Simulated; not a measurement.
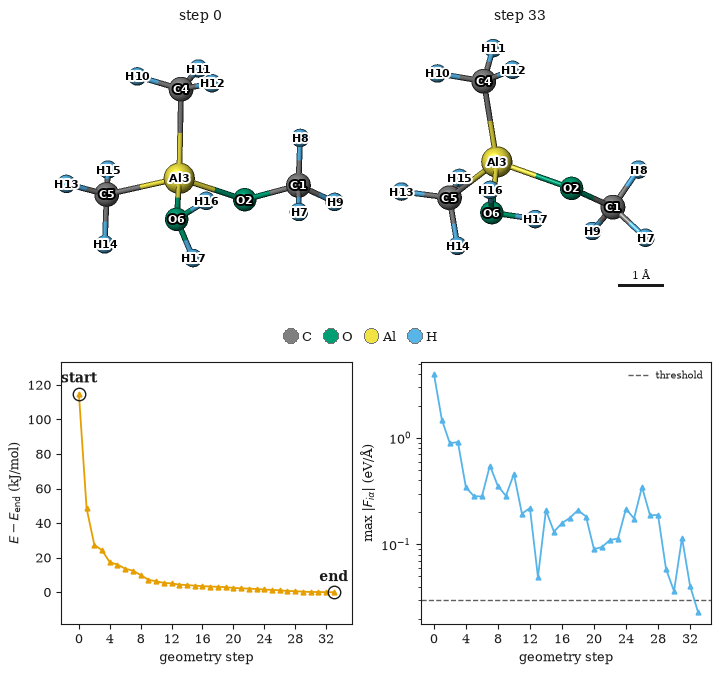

First and last geometry of a relaxation of C₃H₁₁AlO₂ (coarse preliminary run), with the history of the run. The picture is a ball-and-stick view, seen at a tilt.

The start comes from a force field.

Method: RKS PBE-D4/def2-SVP.

Input
```yaml
crystal:
  periodic: [false, false, false]
  atoms:
    - {symbol: C, position_ang: [-0.738700, -2.109400, 0.721800]}
    - {symbol: O, position_ang: [-1.321400, -0.975500, 0.003700]}
    - {symbol: Al, position_ang: [-0.118600, 0.418300, -0.066700]}
    - {symbol: C, position_ang: [1.657300, -0.171300, -0.965800]}
    - {symbol: C, position_ang: [-0.864300, 1.925500, -1.095300]}
    - {symbol: O, position_ang: [0.306500, 0.999600, 1.647600]}
    - {symbol: H, position_ang: [-0.543600, -1.793300, 1.771200]}
    - {symbol: H, position_ang: [0.160500, -2.448600, 0.203400]}
    - {symbol: H, position_ang: [-1.539500, -2.858800, 0.765000]}
    - {symbol: H, position_ang: [2.148800, 0.705500, -1.296000]}
    - {symbol: H, position_ang: [1.310600, -0.826800, -1.804500]}
    - {symbol: H, position_ang: [2.228000, -0.747200, -0.230800]}
    - {symbol: H, position_ang: [-0.188000, 2.796400, -1.124100]}
    - {symbol: H, position_ang: [-1.825700, 2.282000, -0.565400]}
    - {symbol: H, position_ang: [-1.094300, 1.585100, -2.107400]}
    - {symbol: H, position_ang: [0.926900, 0.330100, 2.028700]}
    - {symbol: H, position_ang: [-0.523500, 0.887800, 2.154800]}
basis:
  gaussian: {orbitals: def2-SVP}
hamiltonian: {xc: pbe, dispersion: d4}
relax: {f_tol: 0.03, max_steps: 200}
```

Launched with:
```bash
dft run in.yaml --threads 4 --pin off --events-out ev --progress --plain --max-ram 11315MiB
```

What do the curves and the structures tell?

Answer. It converged. The atom that moves furthest after the best rigid fit is H9 (1.67 Å). By element the largest moves are H 1.67 Å, O 1.32 Å, C 0.65 Å, Al 0.42 Å. Some distances before and after: Al3–O6 1.859 → 2.031 Å, Al3–C4 2.076 → 1.973 Å, C1–O2 1.463 → 1.401 Å, C4–H10 1.058 → 1.112 Å. Bond angles that change, for instance: O2–Al3–O6 110.5° → 78.7°, C1–O2–Al3 110.2° → 133.0°, Al3–O6–H17 104.4° → 81.9°. Among other motions, groups turn about C1–O2 by about 145°, Al3–O6 by about 30°. The energy falls by 115.0 kJ/mol in 33 geometry steps. Largest force component: 4 eV/Å at the start, 0.023 eV/Å at the end. Cost: 57 s on 4 threads of Arm Neoverse V2, with other jobs on the host.
